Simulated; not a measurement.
# Simulated STM of Pt(110)-(2x1)-Au surface alloy, part 2 of 3

What would an STM show on Pt(110)-(2x1)-Au surface alloy at several biases?

Plane-wave DFT, r2SCAN, built-in PAW (the session's first sound run).

So far, work function, upper face (eV): step 2 (relaxation) 5.26.

**3. Images and spectra**

This step: plane-wave DFT, r2SCAN, built-in PAW; Tersoff-Hamann images.

In the Tersoff-Hamann model the current follows the density of the states between the Fermi level and the bias, at the tip's place. That density is a faint tail, so the mesh is dense, empty bands are added and converged tightly, and narrow windows give the spectrum.

input.yaml

```yaml
crystal:
  lattice:
    - [3.92, 0.0, 0.0]
    - [0.0, 5.5437171645, 0.0]
    - [0.0, 0.0, 22.8437171645]
  atoms:
    - { symbol: Pt, position: [0.0, 0.0, 0.3720935581] }
    - { symbol: Pt, position: [0.0, 0.5, 0.3720935581] }
    - { symbol: Pt, position: [0.5, 0.25, 0.4327636006] }
    - { symbol: Pt, position: [0.5, 0.75, 0.4327636006] }
    - { symbol: Pt, position: [0.0, 0.0, 0.4926292794] }
    - { symbol: Pt, position: [0.0, 0.5, 0.4959699196] }
    - { symbol: Pt, position: [0.5, 0.2514968121, 0.5589684182] }
    - { symbol: Pt, position: [0.5, 0.7485031879, 0.5589684182] }
    - { symbol: Pt, position: [0.0, 0.0, 0.6112022396] }
    - { symbol: Au, position: [0.0, 0.5, 0.622966857] }
kpoints:
  mp_grid: { grid: [16, 12, 1] }
hamiltonian:
  xc: r2scan
scf:
  occupations: { method: fermi_dirac, width: 0.05 }
  convergence: { dr2_threshold: 1.0e-09 }
  n_extra_bands: 22
efield:
  axis: 3
  dipole_correction: true
  ramp_position: 0.97
  ramp_width: 0.06
output:
  band_densities:
    - { e_range: [-0.1, 0] }
    - { e_range: [-0.5, 0] }
    - { e_range: [-1.0, 0] }
    - { e_range: [0, 0.1] }
    - { e_range: [0, 0.5] }
    - { e_range: [0, 1.0] }
    - { e_range: [-2.0, -1.8] }
    - { e_range: [-1.8, -1.6] }
    - { e_range: [-1.6, -1.4] }
    - { e_range: [-1.4, -1.2] }
    - { e_range: [-1.2, -1.0] }
    - { e_range: [-1.0, -0.8] }
    - { e_range: [-0.8, -0.6] }
    - { e_range: [-0.6, -0.4] }
    - { e_range: [-0.4, -0.2] }
    - { e_range: [-0.2, 0.0] }
    - { e_range: [0.0, 0.2] }
    - { e_range: [0.2, 0.4] }
    - { e_range: [0.4, 0.6] }
    - { e_range: [0.6, 0.8] }
    - { e_range: [0.8, 1.0] }
    - { e_range: [1.0, 1.2] }
    - { e_range: [1.2, 1.4] }
    - { e_range: [1.4, 1.6] }
    - { e_range: [1.6, 1.8] }
    - { e_range: [1.8, 2.0] }
  band_residual_tolerance: 0.0001
  dos: { projected: true, e_range: [-5, 4] }
  write_potential: true
  write_density: true
  volumetric_format: npy
```

The run is started by

```bash
> dft run input.yaml --threads 4 --pin off --max-ram 12288MiB --backend cpu --events-out ev --progress --plain --runs-dir out
```

Numbers of over 12 decimals in the logs are rounded to 6 here.

The program printed:

```text
[...]
Crystal: 10 atoms, lattice volume = 496.425 Å³
Basis set: ecut = 500 eV, 12621 PW (Γ), exchange–correlation on 120×180×720 points (64 copies of the dense FFT grid, shifted against one another)
Bands: 113, of which v1, the nominal top of the filled ones, is band 91 counted from 1 (90 counted from 0)
Symmetry: 4 space group operations
[...]
k-points: 63 of 192
[...]
SCF iter   1: F=—  HF=-125989.254310 eV  |F-HF|=—  |Δ(HF+E_count)|=         —  Δρ=1.06e-2  dr2=1.07e0  dr2_τ=1.28e-1  ethr=1.77e-3  p=0.009 e·Å  D=3.26e-3 V/Å  ΔV_dip=-0.07 eV  dr2_dipole=7.69e-2  V_vac-E_F(+/−)=5.36/5.43 eV  ⟨swp⟩=7.9  Hψ=30510  notcnv=0  defer=291
[...]
SCF iter  19: F=-125989.260803 eV  HF=-125989.260803 eV  |F-HF|=2.76e-10  |Δ(HF+E_count)|=  4.95e-10  Δρ=1.07e-7  dr2=1.96e-10  dr2_τ=7.77e-12  ethr=1.00e-12  p=0.010 e·Å  D=3.79e-3 V/Å  ΔV_dip=-0.09 eV  dr2_dipole=1.74e-11  V_vac-E_F(+/−)=5.27/5.35 eV  ⟨swp⟩=8.2  Hψ=20471  notcnv=0
SCF 1 converged in 19 iterations: F = -125989.260803 eV  dr2 = 1.96e-10
[...]
SCF converged after 19 iterations
[...]
Free energy (F): -125989.260803 eV
[...]
Internal energy: -125989.118110 eV  (E = F + TS)
E sigma→0 (E₀):  -125989.189457 eV
Entropy (-TS):   -0.142693 eV (-14.269 meV/atom)
Fermi energy:    3.267519 eV
Dipole field:    D = 0.003788 V/Å  (p = 0.010393 e·Å, saw-weighted, corrected)
Work function:   Φ+ = 5.2678 eV   Φ− = 5.3543 eV
[...]
--- Band table (eV; the first three rows and the last of 63) ---
  k-point 0: bands = [... 87 lower, 3.1273, 3.1904, 3.4317, 3.4466, 3.6210, 3.9157, 5.0621, 5.4029, ... 18 higher]
  k-point 1: bands = [... 87 lower, 3.1998, 3.2223, 3.3547, 3.4432, 3.5647, 3.8798, 4.7037, 4.8870, ... 18 higher]
  k-point 2: bands = [... 87 lower, 3.0854, 3.2551, 3.3143, 3.3958, 3.5073, 3.8416, 3.9238, 4.0964, ... 18 higher]
  k-point 62: bands = [... 87 lower, 2.6058, 2.6748, 3.0285, 3.2741, 3.4521, 3.7720, 3.8310, 4.6896, ... 18 higher]
--- Band densities, each state counted as filled ---
  window                                       electrons  max residual (eV)  cut levels
  e_range: [-0.1, 0]                            1.947917             1.8e-6           0
  e_range: [-0.5, 0]                            8.583333             2.1e-6           0
  e_range: [-1, 0]                             16.875000             2.1e-6           0
  e_range: [0, 0.1]                             1.927083             2.9e-6           0
  e_range: [0, 0.5]                             5.604167             1.0e-5           0
  e_range: [0, 1]                               7.375000             3.9e-5           0
  e_range: [-2, -1.8]                           2.968750             1.4e-6           0
  e_range: [-1.8, -1.6]                         3.114583             1.4e-6           0
  e_range: [-1.6, -1.4]                         2.989583             1.6e-6           0
  e_range: [-1.4, -1.2]                         3.406250             1.6e-6           0
  e_range: [-1.2, -1]                           3.312500             1.5e-6           0
  e_range: [-1, -0.8]                           2.895833             1.9e-6           0
  e_range: [-0.8, -0.6]                         3.354167             1.6e-6           0
  e_range: [-0.6, -0.4]                         3.927083             1.8e-6           0
  e_range: [-0.4, -0.2]                         3.343750             1.7e-6           0
  e_range: [-0.2, 0]                            3.354167             2.1e-6           0
  e_range: [0, 0.2]                             3.375000             1.0e-5           0
  e_range: [0.2, 0.4]                           1.895833             9.4e-6           0
  e_range: [0.4, 0.6]                           0.833333             3.9e-5           0
  e_range: [0.6, 0.8]                           0.708333             2.1e-5           0
  e_range: [0.8, 1]                             0.562500             2.1e-5           0
  e_range: [1, 1.2]                             0.479167             1.8e-5           0
  e_range: [1.2, 1.4]                           0.583333             1.2e-5           0
  e_range: [1.4, 1.6]                           0.520833             1.3e-5           0
  e_range: [1.6, 1.8]                           0.562500             1.4e-5           0
  e_range: [1.8, 2]                             0.697917             1.9e-5           0
```

Run time: 6.3 min. Hardware: 4 threads of Arm Neoverse V2, shared host; peak memory 5.4 GiB.

Numbers from this step:

| Property | Result |
| --- | --- |
| energy at zero smearing | -125989.1895 eV |
| work function, upper face | 5.268 eV |
| work function, lower face | 5.354 eV |
| dipole along the normal | 0.01039 e·Å |
| decay constant at -0.1 V | 1.199 Å⁻¹ |
| decay constant at -0.5 V | 1.250 Å⁻¹ |
| decay constant at -1 V | 1.284 Å⁻¹ |
| decay constant at +0.1 V | 1.224 Å⁻¹ |
| decay constant at +0.5 V | 1.222 Å⁻¹ |
| decay constant at +1 V | 1.222 Å⁻¹ |
| step between the vacuum levels | -0.08654 eV |

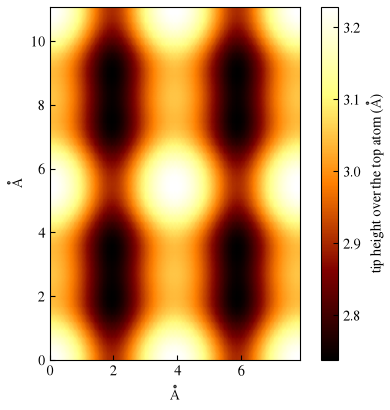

Tip height over the top atom over a1 and a2. Constant current at the density 3.204e-05 e/Å^3, sample bias +0.1 V. The cell is repeated, with its origin at the lower left corner.

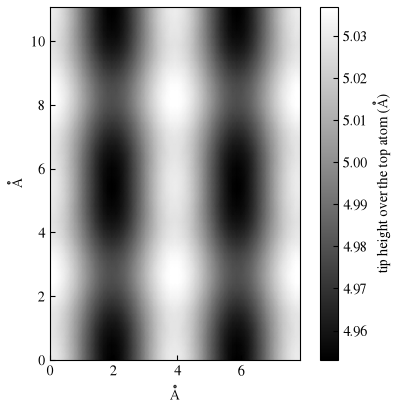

Tip height over the top atom over a1 and a2. Constant current at the density 3.687e-07 e/Å^3, sample bias -0.1 V. The cell is repeated, with its origin at the lower left corner.

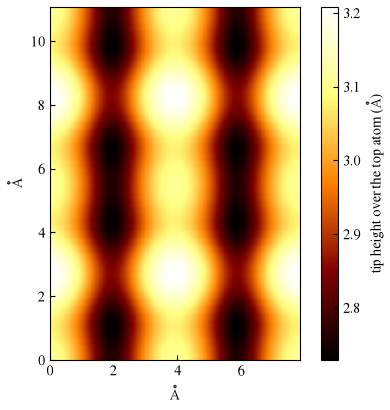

Tip height over the top atom over a1 and a2. Constant current at the density 8.771e-05 e/Å^3, sample bias -0.5 V. The cell is repeated, with its origin at the lower left corner.

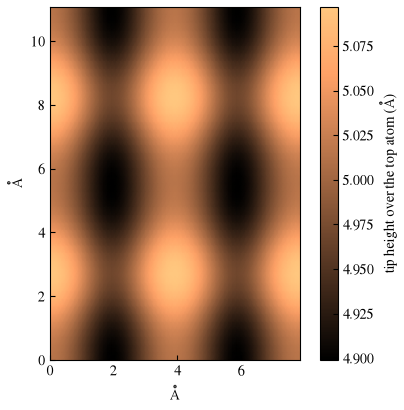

Tip height over the top atom over a1 and a2. Constant current at the density 7.708e-07 e/Å^3, sample bias -1 V. The cell is repeated, with its origin at the lower left corner.

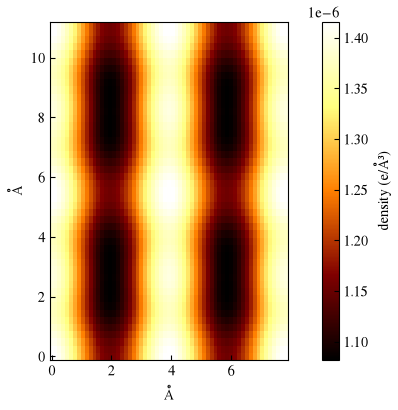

Density over a1 and a2. Constant height 5 Å over the top atom, sample bias +1 V. The cell is repeated, with its origin at the lower left corner.

Local density of states 4 A over the top atom against energy, zero at the Fermi level; values in e/(Å³ eV):

```csv
energy (eV),mean over the cell,over Au (atom 10),over Pt (atom 9)
-1.90,2.6e-6,3.9e-6,1.9e-6
-1.70,3.8e-6,5.8e-6,2.6e-6
-1.50,5.0e-6,8.1e-6,3.9e-6
-1.30,8.5e-6,1.3e-5,7.9e-6
-1.10,7.2e-6,1.0e-5,8.2e-6
-0.90,4.3e-6,7.3e-6,5.3e-6
-0.70,7.0e-6,1.2e-5,7.5e-6
-0.50,5.2e-6,9.9e-6,3.9e-6
-0.30,6.0e-6,1.2e-5,5.4e-6
-0.10,2.7e-5,3.4e-5,3.3e-5
-0.05,4.1e-5,4.9e-5,4.9e-5
0.05,2.8e-5,3.0e-5,4.1e-5
0.10,2.4e-5,2.7e-5,3.2e-5
0.30,1.8e-5,2.2e-5,2.1e-5
0.50,1.1e-5,1.6e-5,1.2e-5
0.70,8.8e-6,9.9e-6,1.2e-5
0.90,1.2e-5,1.6e-5,1.4e-5
1.10,5.5e-6,7.7e-6,4.8e-6
1.30,1.2e-5,1.5e-5,1.5e-5
1.50,9.2e-6,1.3e-5,1.0e-5
1.70,1.5e-5,2.0e-5,1.6e-5
1.90,1.2e-4,1.6e-4,1.1e-4
```

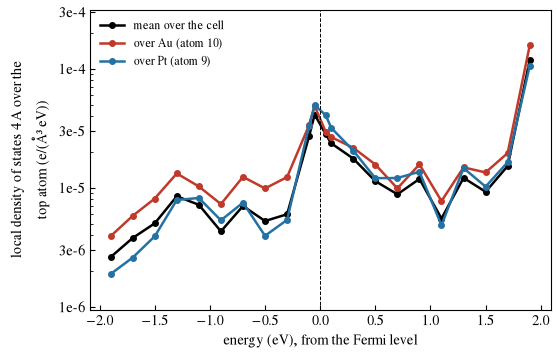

Local density of states 4 A over the top atom, plotted against energy.

States from 0 to 0.5 eV. Planar mean of the window's density against height over the top atom:

| height over the top atom (Å) | planar mean of the window's density (e/Å³) |
| --- | --- |
| 1.50 | 0.00292 |
| 1.75 | 0.00174 |
| 2.00 | 0.00101 |
| 2.25 | 5.8e-4 |
| 2.50 | 3.3e-4 |
| 2.75 | 1.8e-4 |
| 3.00 | 1.0e-4 |
| 3.25 | 5.5e-5 |
| 3.50 | 3.0e-5 |
| 3.75 | 1.6e-5 |
| 4.00 | 8.9e-6 |
| 4.25 | 4.8e-6 |
| 4.50 | 2.6e-6 |
| 4.75 | 1.4e-6 |
| 5.00 | 7.6e-7 |
| 5.25 | 4.1e-7 |
| 5.50 | 2.2e-7 |
| 5.75 | 1.2e-7 |
| 6.00 | 6.5e-8 |
| 6.25 | 3.5e-8 |
| 6.50 | 1.9e-8 |
| 6.75 | 1.1e-8 |
| 7.00 | 5.8e-9 |

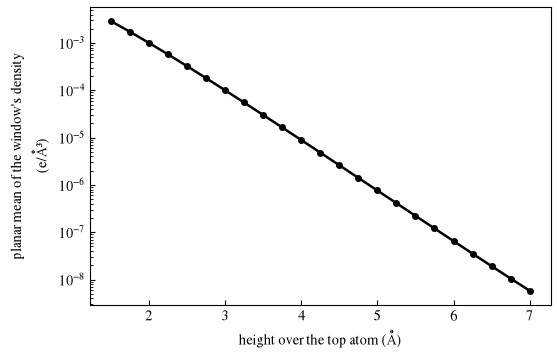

Planar mean of the window's density, plotted against height over the top atom.

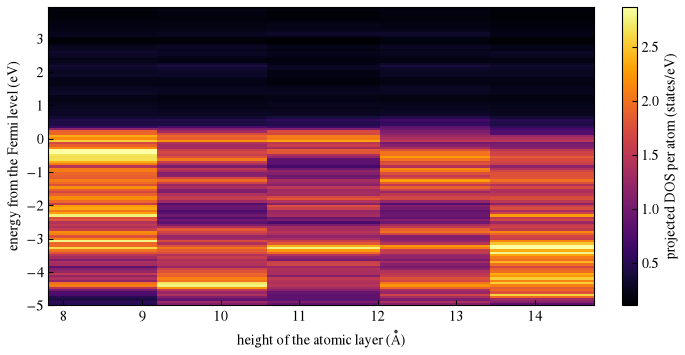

Projected DOS per atom over height of the atomic layer and energy from the Fermi level. Layers: Pt2 Pt2 Pt2 Pt2 PtAu from below.

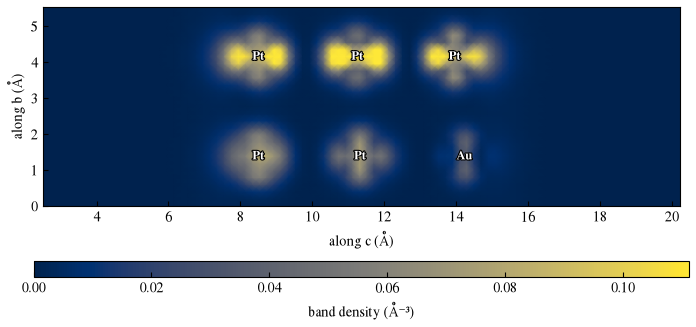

Band density in the cb plane at fractional x = 0.000, with atoms of Pt and Au within 0.2 Å of it. The map starts off the cell's origin, so that atoms lie inside it. The far vacuum is left out of the map.

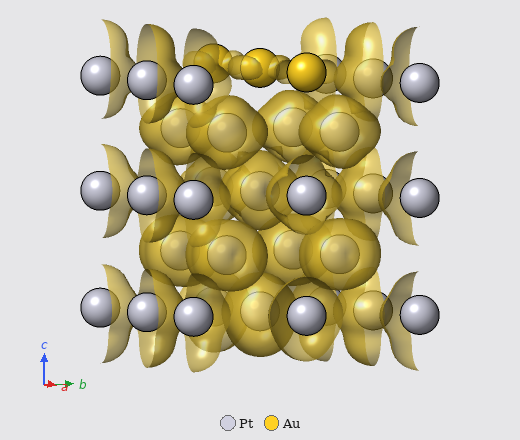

Surface of band density = 0.018 Å⁻³, which holds about 70 % of the integral of its size. 2×1×1 cells are drawn.

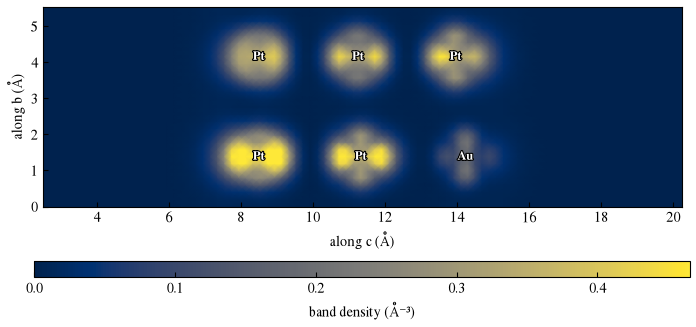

Band density in the cb plane at fractional x = 0.000, with atoms of Pt and Au within 0.2 Å of it. The map starts off the cell's origin, so that atoms lie inside it. The far vacuum is left out of the map.

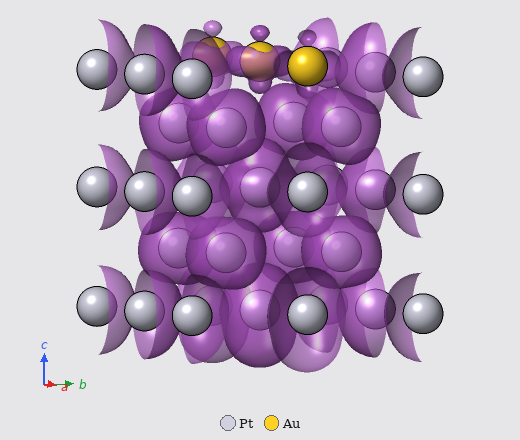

Surface of band density = 0.078 Å⁻³, which holds about 70 % of the integral of its size. 2×1×1 cells are drawn.

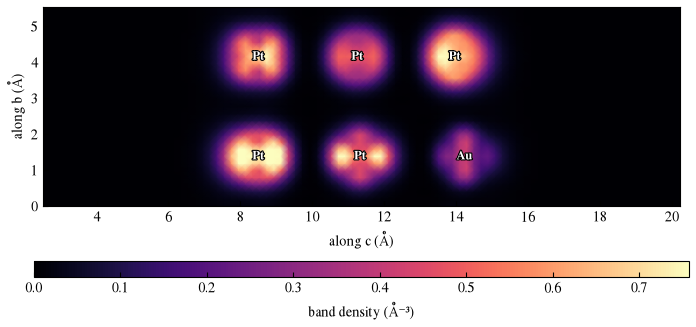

Band density in the cb plane at fractional x = 0.000, with atoms of Pt and Au within 0.2 Å of it. The map starts off the cell's origin, so that atoms lie inside it. The far vacuum is left out of the map.

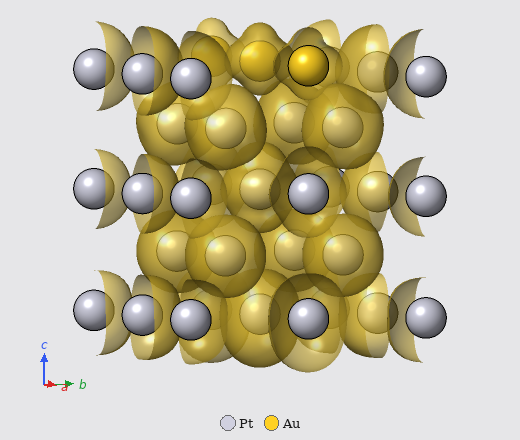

Surface of band density = 0.15 Å⁻³, which holds about 70 % of the integral of its size. 2×1×1 cells are drawn.

By hand: a state at energy E under a flat barrier decays with κ = 0.512 √(barrier in eV) Å⁻¹. For the window at +0.1 V the mean barrier is 5.27 − (+0.05) = 5.22 eV, so κ = 1.17 Å⁻¹ for states at the zone centre; the fit gives 1.22 Å⁻¹. It is larger, as for states with momentum along the surface, which decay faster.

Over the biases and setpoints the corrugation runs from 0.085 to 0.52 Å.

(Part 2 of 3 ends here.)

[Logs are printed without paths, hosts, clocks, repeated set-up lines and the standing remarks that a program may print on its own settings, such as how far it seeks lower states.]

[Hosts, paths, dates, database ids (printed as entryN), source tags and the programs' standing remarks are cut or masked in the printed files.]
